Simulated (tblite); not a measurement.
## Run report: C$_{2}$H$_{7}$NO$_{4}$Si, geometry relaxation (part 1 of 2)

C$_{2}$H$_{7}$NO$_{4}$Si, computed with GFN2-xTB geometry optimisation, gas phase (tblite 0.8.0).

It belongs to a series of runs on one base structure; here: H on Si replaced by COOH.

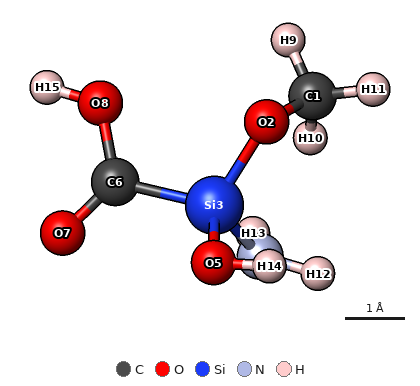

*The structure as given in the input (ball-and-stick view, seen at a tilt; atoms are numbered from 1 in the order of the input).*

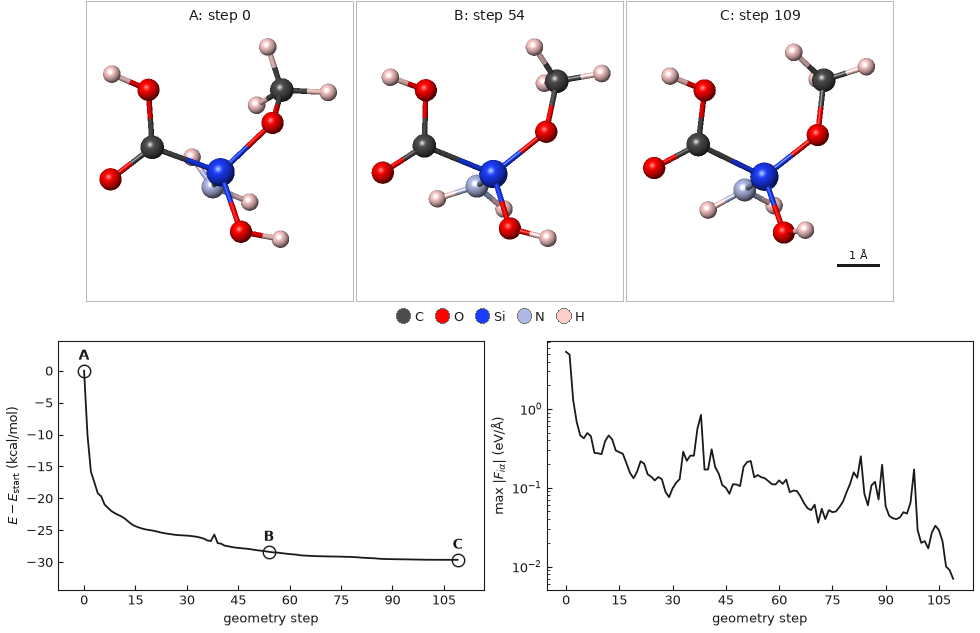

*Frames of the relaxation (ball-and-stick view, seen at a tilt) above the curves, on which the letters mark them (steps are counted from 0).*

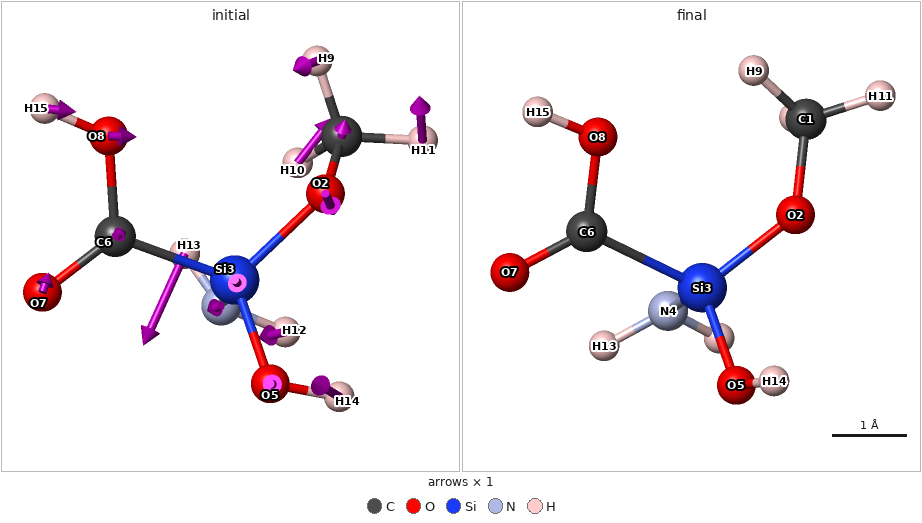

*Before (left) and after (right) the relaxation, at one scale (ball-and-stick view, seen at a tilt). The pink arrows give the displacements, at true length.*

The energy falls by 29.6 kcal/mol in 109 geometry steps. Largest force component: 5.3 eV/Å at the start, 0.007 eV/Å at the end. H13 moves most after the best rigid fit: 1.40 Å. By element the largest moves are H 1.40 Å, O 0.57 Å, Si 0.36 Å, N 0.30 Å, C 0.29 Å. Among the contacts that change: O2–Si3 1.731 → 1.621 Å, Si3–C6 1.836 → 1.926 Å, Si3–O5 1.711 → 1.624 Å, C6–O8 1.408 → 1.346 Å. Among the angles that change: C1–O2–Si3 112.2° → 129.1°, Si3–O5–H14 105.7° → 121.1°, C6–O8–H15 119.3° → 110.1°. (Atoms are counted from 1 in the order of the input.)

These pictures come from the run below.

**The input**
```
{"job": {"kind": "relax", "xc": "GFN2-xTB", "basis": "xTB"}, "charge": 0, "multiplicity": 1}
C     -1.611900     1.100100    -0.285300
O     -0.889800     0.238900    -1.110200
Si     0.230400    -0.734900    -0.219100
N     -0.276900    -0.876500     1.474600
O      0.231100    -2.283600    -0.945900
C      1.910700     0.004600    -0.206100
O      2.931000    -0.631300     0.175800
O      2.006400     1.339800    -0.642900
H     -1.294700     2.136300    -0.512500
H     -1.382800     0.910100     0.782800
H     -2.693600     0.918700    -0.535000
H     -1.230000    -1.300500     1.598200
H     -0.104900    -0.053600     2.075000
H     -0.733900    -2.550800    -1.018200
H      2.904400     1.790800    -0.653100
```

The first line tells a small driver script what to run in tblite; the rest is the geometry in Å.

Run as:
```bash
OMP_NUM_THREADS=1 python <driver script> task.json out
```

**Output**
```
step      E/eV     max force
  0    -784.14311    5.356
  1    -784.58089    5.986
  2    -784.83001    1.392
  3    -784.90153    0.749
  4    -784.97580    0.493
  5    -784.99686    0.426
  6    -785.05321    0.591
  7    -785.07509    0.540
  8    -785.09754    0.332
  9    -785.11153    0.284
 10    -785.12352    0.341
 11    -785.13469    0.423
 12    -785.15027    0.480
 13    -785.16999    0.429
 14    -785.18839    0.357
 15    -785.20020    0.311
 16    -785.20871    0.293
 17    -785.21621    0.247
 18    -785.22190    0.201
 19    -785.22599    0.148
 20    -785.22966    0.163
 21    -785.23436    0.238
 22    -785.24028    0.255
 23    -785.24570    0.178
 24    -785.24959    0.177
 25    -785.25310    0.140
 26    -785.25667    0.163
 27    -785.25937    0.137
 28    -785.26111    0.096
 29    -785.26237    0.088
 30    -785.26380    0.120
 31    -785.26585    0.141
 32    -785.26886    0.147
 33    -785.27223    0.308
 34    -785.27789    0.246
 35    -785.28481    0.281
 36    -785.29701    0.339
 37    -785.30066    0.664
 38    -785.25634    0.861
 39    -785.31521    0.191
 40    -785.31876    0.203
 41    -785.33178    0.341
 42    -785.33594    0.200
 43    -785.34096    0.180
 44    -785.34481    0.124
 45    -785.34722    0.116
 46    -785.34991    0.115
 47    -785.35178    0.149
 48    -785.35442    0.122
 49    -785.35787    0.125
 50    -785.36166    0.227
 51    -785.36477    0.236
 52    -785.36748    0.239
 53    -785.37075    0.145
 54    -785.37437    0.170
 55    -785.37733    0.155
 56    -785.37892    0.147
 57    -785.38067    0.126
 58    -785.38412    0.118
 59    -785.38682    0.129
 60    -785.38935    0.148
 61    -785.39131    0.158
 62    -785.39352    0.150
 63    -785.39725    0.099
 64    -785.39906    0.108
 65    -785.40037    0.099
 66    -785.40151    0.083
 67    -785.40270    0.072
 68    -785.40372    0.064
 69    -785.40416    0.055
 70    -785.40465    0.071
 71    -785.40521    0.040
 72    -785.40577    0.061
 73    -785.40603    0.044
 74    -785.40636    0.061
 75    -785.40700    0.062
 76    -785.40769    0.073
 77    -785.40829    0.082
 78    -785.40898    0.103
 79    -785.41001    0.138
 80    -785.41167    0.148
 81    -785.41369    0.215
 82    -785.41500    0.146
 83    -785.41602    0.317
 84    -785.41749    0.094
 85    -785.41840    0.069
 86    -785.42090    0.139
 87    -785.42198    0.148
 88    -785.42298    0.090
 89    -785.42328    0.217
 90    -785.42398    0.068
 91    -785.42441    0.045
 92    -785.42483    0.041
 93    -785.42503    0.040
 94    -785.42533    0.059
 95    -785.42570    0.064
 96    -785.42623    0.057
 97    -785.42674    0.067
 98    -785.42694    0.175
 99    -785.42753    0.035
100    -785.42776    0.023
101    -785.42794    0.024
102    -785.42805    0.021
103    -785.42818    0.031
104    -785.42827    0.036
105    -785.42834    0.030
106    -785.42839    0.021
107    -785.42843    0.011
108    -785.42845    0.012
109    -785.42846    0.008
```

**Trajectory as extended XYZ (Å, eV, eV/Å), 32 of the 110 frames kept, from step=0 to step=109**
```
15
Properties=species:S:1:pos:R:3:forces:R:3 step=0 energy=-784.14311
C    -1.6119    1.1001   -0.2853   -0.7170   0.6770  -0.2530
O    -0.8898    0.2389   -1.1102    1.5530  -1.5530   1.3900
Si    0.2304   -0.7349   -0.2191   -2.3210  -1.6670  -0.9650
N    -0.2769   -0.8765    1.4746   -0.5530   0.0740  -0.6980
O     0.2311   -2.2836   -0.9459   -1.9600   1.8630   0.9120
C     1.9107    0.0046   -0.2061    5.3140   0.4490   0.4980
O     2.9310   -0.6313    0.1758   -3.2870   2.4530  -1.3350
O     2.0064    1.3398   -0.6429    0.3640  -1.4510   0.6430
H    -1.2947    2.1363   -0.5125   -0.4550  -0.3310   0.0450
H    -1.3828    0.9101    0.7828   -0.6680   0.2880  -0.5860
H    -2.6936    0.9187   -0.5350    0.8280   0.4890   0.4760
H    -1.2300   -1.3005    1.5982    1.3920   0.7610   0.1460
H    -0.1049   -0.0536    2.0750   -0.3410  -0.9940  -0.3830
H    -0.7339   -2.5508   -1.0182    1.8150   0.1080  -0.0990
H     2.9044    1.7908   -0.6531   -0.9640  -1.1660   0.2080
15
Properties=species:S:1:pos:R:3:forces:R:3 step=4 energy=-784.97580
C    -1.6115    1.1080   -0.3021   -0.2330   0.2750   0.0270
O    -0.8557    0.1933   -1.0329   -0.0510   0.0030  -0.1670
Si    0.2059   -0.7448   -0.2242    0.1290  -0.0270  -0.1570
N    -0.2792   -0.8692    1.4213   -0.0670  -0.1000   0.3900
O     0.1804   -2.2022   -0.9121   -0.0420  -0.0500  -0.1180
C     1.9577    0.0136   -0.2176    0.0980   0.2810  -0.1000
O     2.9315   -0.5740    0.1574    0.4450   0.0570   0.0010
O     1.9995    1.3026   -0.6259   -0.2310  -0.1330  -0.0010
H    -1.3192    2.1308   -0.5246   -0.0190   0.0920  -0.2340
H    -1.4353    0.9361    0.7545   -0.2980   0.2210   0.2540
H    -2.6666    0.9473   -0.5185   -0.0630   0.1150  -0.1120
H    -1.1818   -1.2746    1.6184    0.0610  -0.1150   0.0390
H    -0.1181   -0.1089    2.0569    0.1880  -0.0180   0.1400
H    -0.6929   -2.5767   -1.0359    0.1690  -0.1360  -0.1070
H     2.8809    1.7267   -0.6365   -0.0850  -0.4630   0.1450
15
Properties=species:S:1:pos:R:3:forces:R:3 step=7 energy=-785.07509
C    -1.6270    1.1352   -0.3044   -0.1010   0.0330   0.0260
O    -0.8661    0.1927   -1.0126   -0.0410   0.1940   0.1430
Si    0.2247   -0.7358   -0.2199   -0.4520  -0.2440   0.1670
N    -0.2689   -0.8798    1.4328    0.1440  -0.0660   0.0620
O     0.1739   -2.1826   -0.9229    0.1920  -0.2060  -0.2010
C     1.9786    0.0082   -0.2233   -0.0350  -0.2210   0.1270
O     2.9942   -0.5234    0.1413   -0.0070   0.0830  -0.1200
O     1.9596    1.2850   -0.6259    0.1570  -0.0130  -0.0120
H    -1.3319    2.1480   -0.5696    0.0450   0.0390  -0.0640
H    -1.5081    0.9875    0.7726   -0.0220   0.2060  -0.0540
H    -2.6757    0.9784   -0.5349   -0.1960   0.0480  -0.2250
H    -1.1654   -1.2882    1.6386   -0.0150  -0.1240  -0.0080
H    -0.0925   -0.1333    2.0766    0.1800   0.0750   0.1990
H    -0.6669   -2.6172   -1.0635    0.1070   0.0450  -0.0150
H     2.8672    1.6333   -0.6069    0.0440   0.1500  -0.0260
15
Properties=species:S:1:pos:R:3:forces:R:3 step=11 energy=-785.13469
C    -1.6611    1.1668   -0.3101    0.0020   0.0300  -0.0650
O    -0.8758    0.2107   -0.9703   -0.0160  -0.1500   0.0390
Si    0.1921   -0.7631   -0.1979    0.3010   0.1150  -0.0180
N    -0.2477   -0.8979    1.4658   -0.0020  -0.0980   0.0630
O     0.2020   -2.1896   -0.9577   -0.0460   0.1320   0.0390
C     1.9741   -0.0177   -0.2138   -0.0320   0.1580  -0.0890
O     3.0251   -0.4993    0.1154   -0.1470  -0.3900   0.0700
O     1.9528    1.2634   -0.6245   -0.0570   0.0510   0.0120
H    -1.3374    2.1638   -0.6059   -0.0430   0.0560  -0.0200
H    -1.5615    1.0607    0.7728   -0.0860   0.1180  -0.0200
H    -2.7069    1.0109   -0.5839    0.0430   0.0580  -0.0720
H    -1.1462   -1.3126    1.6585    0.0370  -0.0050   0.1750
H    -0.0481   -0.1531    2.1132    0.0310  -0.1300   0.0060
H    -0.6318   -2.6409   -1.0877    0.1120  -0.0270  -0.0530
H     2.8661    1.6060   -0.5958   -0.0970   0.0800  -0.0650
15
Properties=species:S:1:pos:R:3:forces:R:3 step=14 energy=-785.18839
C    -1.6972    1.2059   -0.3365    0.1330  -0.0010   0.0760
O    -0.8907    0.2009   -0.8901   -0.1980   0.0120  -0.2970
Si    0.1986   -0.7749   -0.1608   -0.1650   0.1450  -0.0500
N    -0.2142   -0.9419    1.5051    0.0540  -0.1520   0.0820
O     0.2344   -2.1618   -0.9898   -0.0720   0.0950   0.0860
C     1.9609   -0.0361   -0.2138    0.1110   0.1610  -0.0790
O     3.0016   -0.5528    0.0907    0.0290  -0.2150   0.0610
O     1.9443    1.2467   -0.6167   -0.0190   0.1270   0.0370
H    -1.3539    2.1908   -0.6505    0.0820   0.0220  -0.1890
H    -1.6431    1.1803    0.7525   -0.1570  -0.0590   0.0970
H    -2.7328    1.0644   -0.6632    0.1590  -0.0570   0.0210
H    -1.1100   -1.3410    1.7260   -0.0730  -0.0780   0.1130
H     0.0123   -0.2140    2.1582    0.0890  -0.0140   0.0780
H    -0.5637   -2.6726   -1.1285    0.1220   0.0780   0.0090
H     2.8490    1.6142   -0.6045   -0.0950  -0.0650  -0.0460
15
Properties=species:S:1:pos:R:3:forces:R:3 step=18 energy=-785.22190
C    -1.7050    1.2348   -0.3484   -0.0630   0.0150  -0.0800
O    -0.9285    0.1959   -0.8787    0.0030   0.0000   0.0530
Si    0.1753   -0.7561   -0.1390   -0.0250   0.0180   0.0490
N    -0.1882   -0.9880    1.5388   -0.0480   0.0530  -0.0410
O     0.2502   -2.1228   -0.9932    0.0250   0.0530   0.0360
C     1.9559   -0.0412   -0.2165   -0.1360  -0.0510   0.1050
O     2.9799   -0.6014    0.0751   -0.0760   0.1550  -0.1030
O     1.9389    1.2476   -0.6023    0.0290  -0.0410   0.0490
H    -1.3468    2.2034   -0.7048    0.1100  -0.0660   0.0040
H    -1.7134    1.2411    0.7468    0.0760  -0.0690  -0.0990
H    -2.7245    1.0896   -0.7068   -0.0920   0.0290   0.0060
H    -1.0904   -1.3685    1.7851    0.0640  -0.0230   0.0160
H     0.0633   -0.2642    2.1935    0.0480  -0.1100   0.0050
H    -0.5082   -2.6806   -1.1517   -0.0120   0.0490   0.0270
H     2.8370    1.6184   -0.6199    0.0960  -0.0130  -0.0260
15
Properties=species:S:1:pos:R:3:forces:R:3 step=21 energy=-785.23436
C    -1.7189    1.2517   -0.3657   -0.0110  -0.0520  -0.0350
O    -0.9498    0.1941   -0.8642   -0.0260  -0.0640  -0.0170
Si    0.1542   -0.7459   -0.1206    0.1060  -0.0100  -0.0400
N    -0.1805   -1.0055    1.5519   -0.0490   0.0380   0.0200
O     0.2615   -2.0965   -0.9918   -0.0150  -0.0460  -0.0180
C     1.9343   -0.0449   -0.2042    0.0940   0.2170  -0.0220
O     2.9642   -0.6072    0.0527   -0.0040  -0.0980   0.0210
O     1.9390    1.2459   -0.5877   -0.0710   0.1650  -0.0010
H    -1.3263    2.2009   -0.7351    0.0170  -0.0130   0.0350
H    -1.7412    1.2660    0.7280    0.0740   0.0000  -0.0540
H    -2.7359    1.1098   -0.7316   -0.0810   0.0840  -0.0370
H    -1.0716   -1.3896    1.8197   -0.0400  -0.0680   0.0310
H     0.1014   -0.3067    2.2173    0.0730  -0.0340   0.0790
H    -0.4777   -2.6765   -1.1601   -0.0200   0.0480   0.0270
H     2.8427    1.6122   -0.6306   -0.0480  -0.1660   0.0100
15
Properties=species:S:1:pos:R:3:forces:R:3 step=25 energy=-785.25310
C    -1.7388    1.2653   -0.4024    0.0500  -0.0400   0.0290
O    -0.9934    0.1705   -0.8525   -0.0480  -0.1240  -0.0430
Si    0.1383   -0.7272   -0.0962   -0.0480  -0.0400   0.0070
N    -0.1827   -1.0186    1.5733   -0.0180   0.0600  -0.0150
O     0.2796   -2.0609   -0.9889    0.0470  -0.0350  -0.0080
C     1.9111   -0.0153   -0.1875   -0.0990  -0.0670  -0.0480
O     2.9306   -0.6196    0.0178    0.0060   0.1170   0.0110
O     1.9297    1.2765   -0.5591    0.0600  -0.0140   0.0380
H    -1.2897    2.1882   -0.7748   -0.0700   0.0100  -0.0140
H    -1.7652    1.2980    0.6876   -0.0110   0.0380   0.0680
H    -2.7621    1.1605   -0.7751    0.1150   0.0580  -0.0470
H    -1.0469   -1.4360    1.8788    0.0180   0.0070  -0.0240
H     0.1767   -0.3895    2.2699    0.0170  -0.0610   0.0540
H    -0.4425   -2.6570   -1.1642   -0.0870  -0.0010   0.0080
H     2.8510    1.5732   -0.6486    0.0670   0.0910  -0.0160
15
Properties=species:S:1:pos:R:3:forces:R:3 step=28 energy=-785.26111
C    -1.7305    1.2530   -0.4066   -0.0050   0.0350   0.0080
O    -1.0115    0.1443   -0.8703   -0.0340   0.0110   0.0890
Si    0.1322   -0.7269   -0.0980    0.0220  -0.0160  -0.0290
N    -0.1965   -1.0018    1.5716   -0.0200   0.0460  -0.0320
O     0.2837   -2.0667   -0.9838   -0.0370  -0.0390   0.0360
C     1.8999    0.0001   -0.1901    0.0040  -0.0110   0.0140
O     2.9194   -0.6051    0.0157   -0.0050   0.0300   0.0000
O     1.9357    1.2963   -0.5476    0.0020  -0.0380  -0.0380
H    -1.2841    2.1782   -0.7749    0.0610  -0.0210  -0.0360
H    -1.7498    1.2877    0.6850   -0.0200  -0.0200  -0.0030
H    -2.7529    1.1765   -0.7816    0.0130  -0.0130  -0.0110
H    -1.0462   -1.4457    1.8803    0.0360   0.0300  -0.0120
H     0.1922   -0.4129    2.2873    0.0030  -0.0700   0.0070
H    -0.4593   -2.6402   -1.1538   -0.0210  -0.0090  -0.0220
H     2.8634    1.5710   -0.6550    0.0020   0.0850   0.0300
15
Properties=species:S:1:pos:R:3:forces:R:3 step=32 energy=-785.26886
C    -1.7363    1.2654   -0.4198   -0.0070  -0.0340  -0.0210
O    -1.0541    0.1163   -0.8359    0.0520  -0.0190  -0.0850
Si    0.1251   -0.7281   -0.0918   -0.0200   0.0630   0.0510
N    -0.2043   -0.9837    1.5771   -0.0260   0.0160   0.0620
O     0.2855   -2.0702   -0.9742   -0.0180   0.0060   0.0300
C     1.8873    0.0121   -0.1898    0.0400   0.0560  -0.0690
O     2.9053   -0.5978    0.0035    0.0950  -0.0900   0.0670
O     1.9366    1.3082   -0.5448   -0.0740   0.0630  -0.0500
H    -1.2538    2.1647   -0.8097    0.0860  -0.0560   0.0430
H    -1.7768    1.3157    0.6694   -0.0230   0.0670   0.0080
H    -2.7490    1.2121   -0.8212   -0.0410  -0.0100   0.0150
H    -1.0223   -1.4644    1.9058   -0.0700  -0.0490  -0.0520
H     0.2442   -0.4930    2.3273    0.1290   0.0100  -0.0260
H    -0.4575   -2.6358   -1.1660   -0.0480  -0.0160  -0.0230
H     2.8656    1.5865   -0.6519   -0.0770  -0.0070   0.0510
15
Properties=species:S:1:pos:R:3:forces:R:3 step=35 energy=-785.28481
C    -1.7295    1.2591   -0.4321    0.0290  -0.0950  -0.0590
O    -1.1063    0.0649   -0.8164    0.1750  -0.0450  -0.1360
Si    0.1247   -0.7237   -0.0947   -0.0380  -0.0860   0.1420
N    -0.2432   -0.9087    1.5809   -0.0180   0.1130   0.1980
O     0.2629   -2.1046   -0.9362   -0.0570   0.1090   0.0520
C     1.8888    0.0475   -0.2032   -0.1790  -0.1830  -0.0330
O     2.9046   -0.5645    0.0106   -0.0500   0.1490   0.0100
O     1.9287    1.3441   -0.5619   -0.0010  -0.1910   0.0580
H    -1.1801    2.1156   -0.8318   -0.0130  -0.0350   0.0890
H    -1.7819    1.3199    0.6554   -0.0140   0.1120   0.0060
H    -2.7369    1.2472   -0.8503   -0.0100   0.0390   0.0130
H    -1.0088   -1.4835    1.8960    0.0780   0.0340  -0.0810
H     0.3204   -0.6070    2.3597    0.0470  -0.1070  -0.2560
H    -0.5081   -2.6187   -1.1733    0.0700   0.0920   0.0130
H     2.8603    1.6204   -0.6246   -0.0200   0.0950  -0.0160
15
Properties=species:S:1:pos:R:3:forces:R:3 step=39 energy=-785.31521
C    -1.7223    1.2484   -0.4512    0.0160   0.0340   0.0220
O    -1.1222    0.0320   -0.8133   -0.0220   0.1320   0.0810
Si    0.1123   -0.7237   -0.0681   -0.0190   0.0530  -0.0970
N    -0.2690   -0.8478    1.6095    0.0320   0.1150   0.1310
O     0.2398   -2.1075   -0.8958    0.1470  -0.1210  -0.0160
C     1.8734    0.0498   -0.2160   -0.0060   0.0120   0.1060
O     2.8951   -0.5431    0.0194   -0.0060  -0.0460   0.0210
O     1.9134    1.3456   -0.5725   -0.1310   0.0150  -0.0010
H    -1.1182    2.0716   -0.8411   -0.1340   0.0270   0.0180
H    -1.8005    1.3493    0.6357    0.0720  -0.0690  -0.0790
H    -2.7305    1.2759   -0.8756    0.1700  -0.0100  -0.0610
H    -0.9881   -1.4970    1.8875    0.0530   0.0310   0.0610
H     0.4013   -0.7123    2.3496   -0.0110  -0.1120  -0.1540
H    -0.5260   -2.5966   -1.1854   -0.0400   0.0420  -0.0180
H     2.8369    1.6632   -0.6046   -0.1220  -0.1020  -0.0150
15
Properties=species:S:1:pos:R:3:forces:R:3 step=42 energy=-785.33594
C    -1.7263    1.2629   -0.4646    0.0450   0.0510  -0.0130
O    -1.1337    0.0378   -0.7861    0.0480  -0.0890  -0.0830
Si    0.1005   -0.7223   -0.0533   -0.0180  -0.1490   0.0660
N    -0.2637   -0.8294    1.6398   -0.0850  -0.0210  -0.1750
O     0.2624   -2.1070   -0.8906   -0.1100   0.0640   0.0850
C     1.8553    0.0439   -0.1984    0.0260   0.0040  -0.0130
O     2.8828   -0.5488    0.0135   -0.0430   0.0390   0.0500
O     1.8795    1.3374   -0.5642   -0.0210  -0.0200   0.0530
H    -1.1229    2.0751   -0.8598    0.1150   0.1600  -0.0330
H    -1.8219    1.3827    0.6108    0.0060  -0.0150   0.1600
H    -2.7125    1.3028   -0.9199   -0.1040  -0.0950  -0.0830
H    -0.9570   -1.5060    1.9218   -0.0250   0.0470   0.0110
H     0.4554   -0.7855    2.3382    0.1830  -0.0250   0.0080
H    -0.5058   -2.5841   -1.2019    0.0620   0.0610   0.0060
H     2.8035    1.6484   -0.6073   -0.0780  -0.0120  -0.0400
```

The GFN2-xTB geometry optimisation behind this (15 atoms in its input) took 1.2 s (wall time) on one thread of Arm Neoverse N1, with a peak memory of 0.18 GiB. The host was shared with other jobs, which can slow a run.
